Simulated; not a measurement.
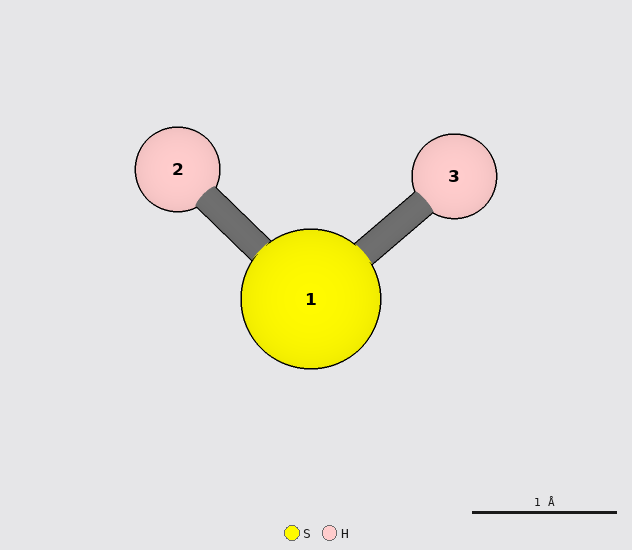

The view is orthographic, and the bar gives the scale. The computed structure is the end point of a PBE0-D4/def2-TZVP optimisation. No frequency run is at hand to confirm it as a minimum.

Give an XYZ file in the frame of the picture: x to the right, y up, z towards the viewer, origin at the mean of the atomic positions.

```xyz
3
H2S
S   -0.02  -0.59   0.20
H   -0.95   0.32  -0.14
H    0.98   0.27  -0.05
```

Timing: the PBE0-D4/def2-TZVP relaxation behind this (3 atoms in its input) took 0.75 s of wall time on 2 threads of Arm Neoverse V1. The host was shared with other jobs. The program was a development build.
